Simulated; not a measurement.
**Offsets and T(E) for CaO/NaH**

Is the second crystal in CaO/NaH a barrier for electrons, for holes, or both? The lead is CaO rock salt(001) and the layer set into it NaH rock salt(001), on a common net of side 3.422 Å (+0.2 % and +0.0 % against typed lattice constants near PBE's). Layer spacings come from each crystal relaxed along the normal on that net, and the joins take the mean spacing. The first steps treat the bulk crystals alone. r2SCAN has lattice constants of its own, so the true strain differs.

Main program and level: unnamed code; r2SCAN DFT, plane waves, PAW files, in the first sound run; inputs show where later runs differ.

### 1. The structure

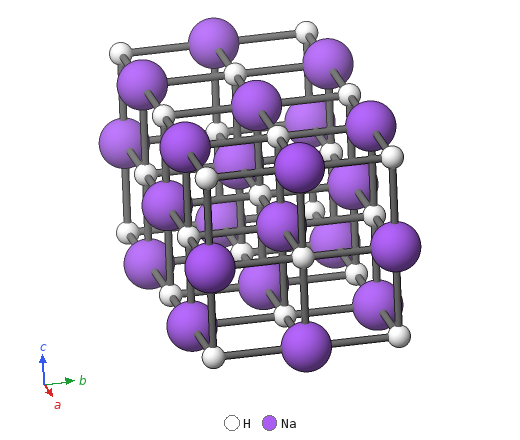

Start, viewed slightly off an axis; hydrogen white, sodium purple. 2×1×1 cells are drawn. This picture shows the conventional cell, with its axes. Some periodic images of atoms are drawn too.

### 2. Relaxing along the normal, strain -0.0001, crystal NaH rock salt(001)

The crystal is held to the common net and relaxed along the normal.

The input, input.yaml:

```yaml
crystal:
  lattice:
    - [3.422, 0.0, 0.0]
    - [0.0, 3.422, 0.0]
    - [0.0, 0.0, 4.8403928327]
  atoms:
    - { symbol: H, position: [0.0, 0.0, 0.0] }
    - { symbol: Na, position: [0.5, 0.5, 0.0] }
    - { symbol: H, position: [0.5, 0.5, 0.5] }
    - { symbol: Na, position: [0.0, 0.0, 0.5] }
kpoints:
  mp_grid: { grid: [8, 8, 6] }
scf:
  occupations: { method: fixed }
  max_iter: 120
hamiltonian:
  xc: r2scan
output: {}
relax:
  f_tol: 0.01
  max_steps: 40
  cell: { fix: [a, b, angles] }
```

The run is started by

```bash
$ dft run input.yaml --threads 4 --pin off --max-ram 10240MiB --backend cpu --events-out ev --progress --plain --runs-dir out
```

Numbers of over 12 decimals in the logs are rounded to 6 here.

The program printed:

```text
Engine: dft, aarch64-unknown-linux-gnu
Pseudopotentials: kind: paw
Pseudopotential: H, paw, valence charge 1, recommended cutoff 500 eV (meta_gga), H.paw
Pseudopotential: Na, paw, valence charge 9, recommended cutoff 500 eV (meta_gga), Na.paw
Functional definition: r2SCAN
  parameter k0 = 0.174
  parameter k1 = 0.065
  parameter a1 = 4.9479
  exchange = r2scan_x(k0 = k0, k1 = k1, a1 = a1)
  correlation = r2scan_c
Crystal: 4 atoms, lattice volume = 56.681 Å³
Basis set: ecut = 500 eV, 1449 PW (Γ), exchange–correlation on 100×100×144 points (64 copies of the dense FFT grid, shifted against one another)
Bands: 14, of which v1, the nominal top of the filled ones, is band 10 counted from 1 (9 counted from 0)
Symmetry: 32 space group operations
Space group: I4/mmm (ITA 139), of the structure as read, at distance tolerance 3.8e-5 Å
k-points: 60 of 384
Non-local potential: H, projectors of the file, l = 0: 2, l = 1: 1
Non-local potential: Na, projectors of the file, l = 0: 3, l = 1: 2, l = 2: 1
PAW form: soft (Blöchl's): semilocal exchange-correlation on the pseudo side does not see the compensation charge
PAW frozen core: Na, regenerated for the run's functional (the file was generated under x = pbe(κ = 0.804, μ = 0.219515), c = pbe(β = 0.066725))
PAW one-centre angular grid: H, 302 points (default); XC on 160 Gauss nodes
PAW one-centre angular grid: Na, 302 points (default); XC on 339 of its mesh's 2595 points in the sphere
Initial density: superposition of atomic densities (neutral atoms: chi_scale 0, normalization atom), corrected by the library's trained network
Initial wavefunctions: pseudopotential atomic-orbital guess
Functional: x = r2scan, c = r2scan; τ floored in thin density (d = 2e-4 eV/Å³)
SCF iter   1: F=—  HF=-3010.270515 eV  |F-HF|=—  |Δ(HF+E_count)|=         —  Δρ=7.73e-3  dr2=1.63e-2  dr2_τ=1.57e-3  ethr=1.77e-3  ⟨swp⟩=3.7  Hψ=3610  notcnv=0  defer=93
preconditioner: auto → none  [insulator: Δε(μ)=4.294 eV  Ē_g=8.811 eV  n_scr=14 (ndim 8)  ℏωp=9.9 eV  f_vac=0.000  ε∞_Penn≈2.3]
SCF iter   2: F=—  HF=-3010.268822 eV  |F-HF|=—  |Δ(HF+E_count)|=   1.69e-3  Δρ=1.68e-3  dr2=1.20e-3  dr2_τ=3.72e-4  ethr=8.15e-5  ⟨swp⟩=2.0  Hψ=2056  notcnv=0  defer=107
SCF iter   3: F=—  HF=-3010.269286 eV  |F-HF|=—  |Δ(HF+E_count)|=   4.64e-4  Δρ=4.35e-4  dr2=4.63e-5  dr2_τ=1.08e-5  ethr=5.98e-6  ⟨swp⟩=3.0  Hψ=1562  notcnv=0  defer=118
SCF iter   4: F=—  HF=-3010.269373 eV  |F-HF|=—  |Δ(HF+E_count)|=   8.73e-5  Δρ=1.28e-4  dr2=2.70e-6  dr2_τ=8.91e-7  ethr=2.31e-7  ⟨swp⟩=2.0  Hψ=1538  notcnv=0  defer=98
iter 5 did not close the SCF: its close was put off for the readings that it lacked (scf_convergence_deferred on its scf_iter line)
SCF iter   5: F=-3010.269380 eV  HF=-3010.269380 eV  |F-HF|=8.33e-9  |Δ(HF+E_count)|=   6.75e-6  Δρ=7.01e-6  dr2=1.63e-8  dr2_τ=7.24e-10  ethr=1.35e-8  ⟨swp⟩=2.0  Hψ=1440  notcnv=0  defer=118
SCF iter   6: F=-3010.269380 eV  HF=-3010.269380 eV  |F-HF|=1.59e-10  |Δ(HF+E_count)|=   4.64e-9  Δρ=5.85e-7  dr2=1.30e-10  dr2_τ=6.11e-12  ethr=8.15e-11  ⟨swp⟩=1.0  Hψ=2523  notcnv=0
SCF 1 converged in 6 iterations: F = -3010.269380 eV  dr2 = 1.30e-10
  greatest PAW one-centre occupation: 1.000 electrons in one spin orbital (limit 2), on the Na atom at site 3 (counted from 0), in its partial waves of l = 0
relax step   1: F+E_penalty+E_count = -3010.26938007 eV  Δ(F+E_penalty+E_count) = +0.000e0 eV  max|allowed force component| = 4.609e-29 eV/Å  Δτ_max = 0.0000 Å  P = -0.646 GPa  Ω = 56.681 Å³  fix = [a, b, alpha, beta, gamma]  reactions: a -0.645, b -0.645 GPa  (6 SCF iters, dr2 threshold 1.00e-7 eV, accepted)
Crystal: 4 atoms, lattice volume = 56.150 Å³
Initial density: handed on by an earlier stage of this run
Initial wavefunctions: those handed on with the density
iter 1 solved again at ethr=1.34e-6 eV; its pass at ethr=3.10e-3 eV (dr2=2.67e-4 eV) is discarded
SCF iter   1: F=—  HF=-3010.268631 eV  |F-HF|=—  |Δ(HF+E_count)|=         —  Δρ=6.50e-4  dr2=2.62e-4  dr2_τ=5.43e-4  ethr=1.34e-6  ⟨swp⟩=2.0  Hψ=4651  notcnv=0  defer=112
preconditioner: auto → none  [insulator: Δε(μ)=4.377 eV  Ē_g=8.888 eV  n_scr=14 (ndim 8)  ℏωp=9.9 eV  f_vac=0.000  ε∞_Penn≈2.2]
SCF iter   2: F=—  HF=-3010.270906 eV  |F-HF|=—  |Δ(HF+E_count)|=   2.27e-3  Δρ=1.86e-4  dr2=1.81e-5  dr2_τ=8.34e-7  ethr=1.31e-6  ⟨swp⟩=2.0  Hψ=1562  notcnv=0  defer=118
SCF iter   3: F=—  HF=-3010.270911 eV  |F-HF|=—  |Δ(HF+E_count)|=   5.66e-6  Δρ=5.38e-5  dr2=1.35e-6  dr2_τ=1.77e-7  ethr=9.07e-8  ⟨swp⟩=3.0  Hψ=1440  notcnv=0  defer=118
SCF iter   4: F=-3010.270913 eV  HF=-3010.270912 eV  |F-HF|=1.08e-7  |Δ(HF+E_count)|=   1.19e-6  Δρ=1.74e-5  dr2=1.07e-7  dr2_τ=6.27e-9  ethr=2.00e-9  ⟨swp⟩=4.0  Hψ=2399  notcnv=0
SCF 2 converged in 4 iterations: F = -3010.270913 eV  dr2 = 1.07e-7
relax step   2: F+E_penalty+E_count = -3010.27091257 eV  Δ(F+E_penalty+E_count) = -1.532e-3 eV  max|allowed force component| = 1.053e-29 eV/Å  Δτ_max = 0.0000 Å  P = -0.431 GPa  Ω = 56.150 Å³  energy of the carried Pulay correction = +8.263e-5 eV  fix = [a, b, alpha, beta, gamma]  reactions: a -0.538, b -0.538 GPa  (4 SCF iters, dr2 threshold 4.00e-7 eV, accepted)
Crystal: 4 atoms, lattice volume = 55.882 Å³
iter 1 solved again at ethr=3.54e-7 eV; its pass at ethr=3.10e-3 eV (dr2=7.08e-5 eV) is discarded
SCF iter   1: F=—  HF=-3010.270571 eV  |F-HF|=—  |Δ(HF+E_count)|=         —  Δρ=3.38e-4  dr2=7.12e-5  dr2_τ=1.42e-4  ethr=3.54e-7  ⟨swp⟩=2.1  Hψ=4510  notcnv=0  defer=87
preconditioner: auto → none  [insulator: Δε(μ)=4.378 eV  Ē_g=8.905 eV  n_scr=14 (ndim 8)  ℏωp=9.9 eV  f_vac=0.000  ε∞_Penn≈2.2]
SCF iter   2: F=—  HF=-3010.271124 eV  |F-HF|=—  |Δ(HF+E_count)|=   5.54e-4  Δρ=1.00e-4  dr2=5.39e-6  dr2_τ=2.34e-7  ethr=3.54e-7  ⟨swp⟩=2.0  Hψ=1562  notcnv=0  defer=118
SCF iter   3: F=—  HF=-3010.271126 eV  |F-HF|=—  |Δ(HF+E_count)|=   1.87e-6  Δρ=3.00e-5  dr2=4.03e-7  dr2_τ=5.07e-8  ethr=2.69e-8  ⟨swp⟩=3.0  Hψ=1440  notcnv=0  defer=118
SCF iter   4: F=-3010.271126 eV  HF=-3010.271126 eV  |F-HF|=3.24e-8  |Δ(HF+E_count)|=   3.71e-7  Δρ=9.50e-6  dr2=3.13e-8  dr2_τ=1.80e-9  ethr=5.95e-10  ⟨swp⟩=4.0  Hψ=2400  notcnv=0
SCF 3 converged in 4 iterations: F = -3010.271126 eV  dr2 = 3.13e-8
relax step   3: F+E_penalty+E_count = -3010.27112642 eV  Δ(F+E_penalty+E_count) = -2.138e-4 eV  max|allowed force component| = 2.155e-29 eV/Å  Δτ_max = 0.0000 Å  P = -0.316 GPa  Ω = 55.882 Å³  energy of the carried Pulay correction = +1.247e-4 eV  fix = [a, b, alpha, beta, gamma]  reactions: a -0.482, b -0.482 GPa  (4 SCF iters, dr2 threshold 1.19e-7 eV, accepted)
Initial wavefunctions: pseudopotential atomic-orbital guess (no wavefunctions were taken with the density)
iter 1 solved again at ethr=2.89e-7 eV; its pass at ethr=3.10e-3 eV (dr2=5.78e-5 eV) is discarded
SCF iter   1: F=—  HF=-3010.271016 eV  |F-HF|=—  |Δ(HF+E_count)|=         —  Δρ=2.03e-5  dr2=4.72e-8  dr2_τ=1.15e-7  ethr=2.89e-7  ⟨swp⟩=2.6  Hψ=5494  notcnv=0  defer=106
eigensolver tolerance schedule: the retry pair's looser diagonalisation over-reported the residual by 1224.16 of it (diagonalisation noise at 0.13 of the residual, at the tolerance the schedule requests for it); recorded, not acted on — ethr = c·dr2/N_el stays at c = 1.0e-1
preconditioner: auto → none  [insulator: Δε(μ)=4.371 eV  Ē_g=8.899 eV  n_scr=14 (ndim 8)  ℏωp=9.9 eV  f_vac=0.000  ε∞_Penn≈2.2]
SCF iter   2: F=—  HF=-3010.271016 eV  |F-HF|=—  |Δ(HF+E_count)|=   5.08e-7  Δρ=1.04e-5  dr2=1.30e-8  dr2_τ=6.70e-9  ethr=2.36e-10  ⟨swp⟩=2.3  Hψ=1377  notcnv=0  defer=77
SCF iter   3: F=—  HF=-3010.271016 eV  |F-HF|=—  |Δ(HF+E_count)|=   4.57e-8  Δρ=1.28e-6  dr2=3.93e-10  dr2_τ=1.47e-11  ethr=6.50e-11  ⟨swp⟩=3.0  Hψ=1440  notcnv=0  defer=77
SCF iter   4: F=-3010.271016 eV  HF=-3010.271016 eV  |F-HF|=2.14e-11  |Δ(HF+E_count)|=  2.77e-10  Δρ=3.48e-7  dr2=2.80e-11  dr2_τ=2.38e-12  ethr=1.00e-12  ⟨swp⟩=4.0  Hψ=2880  notcnv=0
SCF 4 converged in 4 iterations: F = -3010.271016 eV  dr2 = 2.80e-11
relax step   4: F+E_penalty+E_count = -3010.27101618 eV  Δ(F+E_penalty+E_count) = +1.102e-4 eV  max|allowed force component| = 2.030e-29 eV/Å  Δτ_max = 0.0000 Å  P = -0.318 GPa  Ω = 55.882 Å³  fix = [a, b, alpha, beta, gamma]  reactions: a -0.483, b -0.483 GPa  stress off target by 1.14e-2 GPa on what of the cell is left free  SCF on the basis re-selected at this cell (its energy is not comparable with the rows above)  (4 SCF iters)
basis re-selected at this cell: Δ(F+E_penalty+E_count) = +1.102e-4 eV, ΔP = -0.002 GPa vs the last step (what re-selecting the basis moved, of the pressure what is left beyond the Pulay correction that the steps carried, after the strain that the cell walked since its last selection, with what the two solves' SCF thresholds leave and, on support functions, any second-order correction that the steps lacked; it is no m [...]
SCF converged after 4 iterations
Free energy (F): -3010.271016 eV
Harris-Foulkes:  -3010.271016 eV  (|F-HF|=2.14e-11)
Internal energy: -3010.271016 eV  (E = F + TS)
E sigma→0 (E₀):  -3010.271016 eV
Fermi energy:    0.557204 eV
--- Per-component energies (eV) ---
  E_band       = -476.948412
  E_kinetic    = 268.743120
  E_local      = -2657.141705  (includes V_loc(G=0)·N_el)
  E_nonlocal   = 234.735109
  E_hartree    = 954.233863
  E_xc         = -91.943175
  E_vxc        = -135.598133  (∫ρ·V_xc dr)
  E_paw        = -536.338660  (= ΣΔE_a)
  E_vpaw       = -106.792910  (= ΣTr[D̂ρ^β])
  E_aug_tail   = -0.000861  (compensation charges beyond the density's cutoff)
  E_vtau       = 10.638975  (kinetic-family band-sum trace: ∫τ·v_τ [+ j·A + Jᵃ·Aᵃ] dr)
  E_ewald      = -1182.506173
  E_core_change = -0.052535  (= ΣΔE_core)
  E_smearing   = -0.000000  (= −TS)
  E_closure    = 0.000000  (closes the sum)
  Σ components = -3010.271016   (vs F -3010.271016, Δ=0.00e0)
--- Forces (eV/Å), atoms counted from 1 ---
  atom   1  H      0.00000000     0.00000000     0.00000000
  atom   2  Na     0.00000000    -0.00000000     0.00000000
  atom   3  H     -0.00000000     0.00000000    -0.00000000
  atom   4  Na     0.00000000     0.00000000    -0.00000000
  max |Σ_I F_I| component: 1.98e-29 eV/Å
--- Stress (GPa, compression-positive) ---
       -0.483468       0.000000       0.000000
        0.000000      -0.483468      -0.000000
        0.000000      -0.000000       0.011446
  P = ⅓ Tr σ = -0.3185 GPa (-3.185 kbar)
--- Relaxed structure (3 steps of the walk, 3 accepted, 1 SCFs on fresh bases) ---
  F+E_penalty+E_count = -3010.27101618 eV   max|allowed force component| = 2.030e-29 eV/Å   (the final SCF, on the basis selected at the relaxed cell)
  cell:  # Å, volume = 55.8821 Å³
    - [3.422, 0, 0]
    - [0, 3.422, 0]
    - [0, 0, 4.772138]
  atoms:
    - { symbol: H, position: [0, 0, 0] }
    - { symbol: Na, position: [0.500000, 0.500000, 0] }
    - { symbol: H, position: [0.500000, 0.500000, 0.500000] }
    - { symbol: Na, position: [0, 0, 0.500000] }
```

Run time: 5.3 s. Hardware: 4 threads of Arm Neoverse V1, shared host; peak memory 0.46 GiB; 20 s of CPU time.

Relaxation path:

```tsv
step	energy less that of the first step (eV)	largest force component (eV/Å)	pressure (GPa)	volume (Å³)
1	0.0000	0.0000	-0.65	56.68
2	-0.0015	0.0000	-0.43	56.15
3	-0.0017	0.0000	-0.32	55.88
4*	-0.0016	0.0000	-0.32	55.88
```

Relaxation steps marked * repeat the geometry before them on a plane-wave basis chosen anew for their cell, so energy and pressure can jump there.

The run keeps the 32 symmetry operations that it works with, so distortions that break them were not tested.

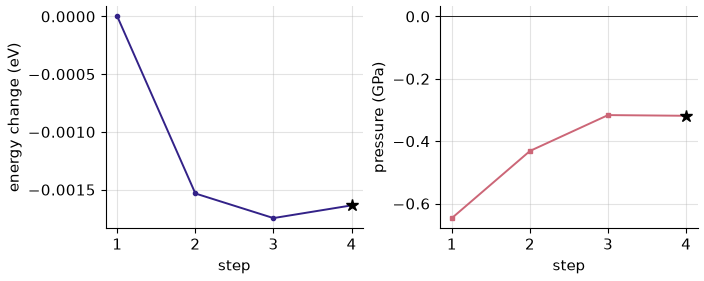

Energy and pressure along the relaxation. Stars mark steps on a basis chosen anew.

```tsv
cell as run	before	after	change
a (Å)	3.422	3.422	+0.0 %
b (Å)	3.422	3.422	+0.0 %
c (Å)	4.840	4.772	-1.4 %
volume (Å³/atom)	14.17	13.97	-1.4 %
```

Final coordinates:

```xyz
4
Lattice="3.4220 0.0000 0.0000 0.0000 3.4220 0.0000 0.0000 0.0000 4.7721" Properties=species:S:1:pos:R:3 pbc="T T T"
H     0.0000    0.0000    0.0000
Na    1.7110    1.7110    0.0000
H     1.7110    1.7110    2.3861
Na    0.0000    0.0000    2.3861
```

This step gave:

```yaml
free_energy: -3010.2710 eV
fermi_energy: 0.5572 eV
pressure: -0.3185 GPa
```

The cell shrank by 1.4 % in volume.

### 3. The bulk crystal and its band edges, strain -0.0001, crystal NaH rock salt(001)

The band edges of this cell are searched, off the mesh as well.

input.yaml, as its differences from that of step 2:

```diff
@@ -4,3 +4,3 @@
     - [0.0, 3.422, 0.0]
-    - [0.0, 0.0, 4.8403928327]
+    - [0.0, 0.0, 4.7721379458]
   atoms:
@@ -12,2 +12,3 @@
   mp_grid: { grid: [8, 8, 6] }
+  band_path: { path: [VBM, CBM], npoints: 24 }
 scf:
@@ -17,6 +18,7 @@
   xc: r2scan
-output: {}
-relax:
-  f_tol: 0.01
-  max_steps: 40
-  cell: { fix: [a, b, angles] }
+output:
+  eigenvalues: true
+checkpoint:
+  write: NaH.run
+  compress: false
+  write_wavefunctions: false
```

The program printed:

```text
[...]
Crystal: 4 atoms, lattice volume = 55.882 Å³
Basis set: ecut = 500 eV, 1449 PW (Γ), exchange–correlation on 100×100×144 points (64 copies of the dense FFT grid, shifted against one another)
Bands: 14, of which v1, the nominal top of the filled ones, is band 10 counted from 1 (9 counted from 0)
Symmetry: 32 space group operations
[...]
k-points: 60 of 384
[...]
SCF iter   1: F=—  HF=-3010.272236 eV  |F-HF|=—  |Δ(HF+E_count)|=         —  Δρ=7.83e-3  dr2=1.65e-2  dr2_τ=1.65e-3  ethr=1.77e-3  ⟨swp⟩=3.7  Hψ=3549  notcnv=0  defer=93
[...]
SCF iter   6: F=-3010.271016 eV  HF=-3010.271016 eV  |F-HF|=1.46e-10  |Δ(HF+E_count)|=   5.92e-9  Δρ=6.15e-7  dr2=1.15e-10  dr2_τ=6.54e-12  ethr=1.14e-10  ⟨swp⟩=3.2  Hψ=3190  notcnv=0
SCF 1 converged in 6 iterations: F = -3010.271016 eV  dr2 = 1.15e-10
[...]
NSCF: frozen V_eff on 40 k-points
[...]
SCF converged after 6 iterations
Free energy (F): -3010.271016 eV
[...]
Internal energy: -3010.271016 eV  (E = F + TS)
E sigma→0 (E₀):  -3010.271016 eV
Fermi energy:    0.557196 eV
[...]
--- Band table (eV; the first three rows and the last of 60) ---
  k-point 0: bands = [... 6 lower, -22.2427, -22.2375, -3.0530, 0.4304, 5.8580, 11.3278, 11.8611, 11.8611]
  k-point 1: bands = [... 6 lower, -22.2449, -22.2437, -2.8876, 0.0554, 6.3152, 11.5120, 11.5141, 12.0113]
  k-point 2: bands = [... 6 lower, -22.2508, -22.2508, -2.4083, -0.7766, 7.4160, 10.2640, 12.0722, 12.4647]
  k-point 59: bands = [... 6 lower, -22.2717, -22.2717, 0.5397, 0.5397, 7.1666, 7.1666, 7.1666, 7.1666]
```

Elapsed: 4.3 s, on 4 threads; peak memory 0.41 GiB; 16 s of CPU time.

Reading the cycles: dr2 is the Hartree energy of the density residual (eV), the measure of convergence; HF is the Harris–Foulkes estimate of the energy, which meets the free energy F at convergence.

Numbers from this step:

```yaml
gap_on_the_k_mesh: 4.371 eV
gap_on_path: 4.369 eV, by band count; negative where bands overlap
edge_places_on_path: 0, 0.9254 1/A along the path
```

The electronic bands at the labelled points (eV, zero at the Fermi level (highest filled level under fixed occupations); v1 is the highest filled band, c1 the lowest empty one):

```tsv
point	v2	v1	c1	c2	c3
VBM	-2.41	0.00	6.57	6.76	8.44
CBM	-0.86	-0.86	4.37	4.37	11.74
```

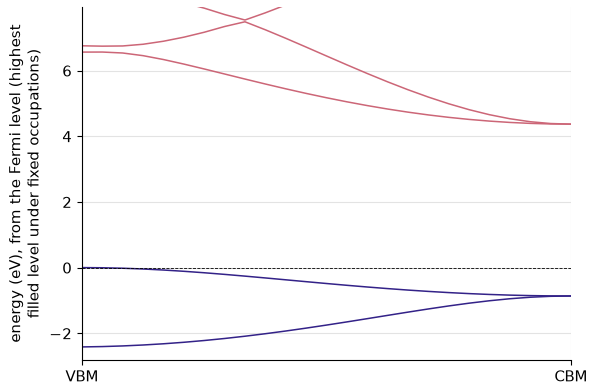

Electronic bands along the path; lines of filled and empty bands in two colours.

The searched edges give 4.37 eV, against 4.37 eV on the mesh.

(Part 1 of 5 ends here.)

[Logs are printed without paths, hosts, clocks, repeated set-up lines and the standing remarks that a program may print on its own settings, such as how far it seeks lower states.]

[Hosts, paths, dates, database ids (printed as entryN), source tags and the programs' standing remarks are cut or masked in the printed files.]
